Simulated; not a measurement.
# Where the states of amorphous 50HfO₂-50SiO₂ (mol %) lie

Amorphous 50HfO₂-50SiO₂ (mol %). The cell has 84 atoms. It was melted and quenched with a classical force field, with Zr in place of Hf, then relaxed with the functional used here. A PBE calculation by the program (a plane-wave cutoff of 420 eV and the Γ point alone). The curves show what each element contributes.

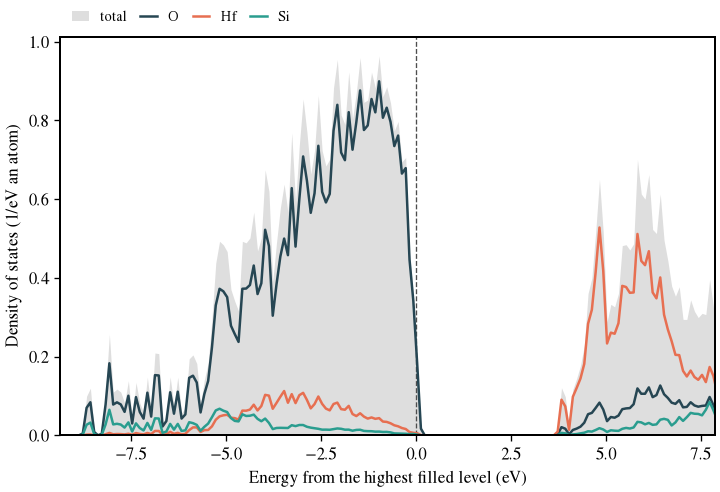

The gap between the highest filled and the lowest empty level is 3.9 eV. Only the Γ point was run; other k-points may narrow this a little. The uppermost 1.5 eV of filled states are almost all O p. In the first eV above the gap, Hf d has the largest share (about 75 %). PBE as a rule gives too small a gap. Spin–orbit coupling is left out. Another cell of the same composition would give somewhat different levels, above all at the edges of the gap, where single levels can stand apart from the rest.

Run time: 49 s on 4 threads of Intel Xeon at 2.50GHz (Skylake/Cascade Lake), shared host (SCF and DOS, PBE, HfSiO4, 84 atoms, k-mesh 1×1×1, cutoff 420 eV).
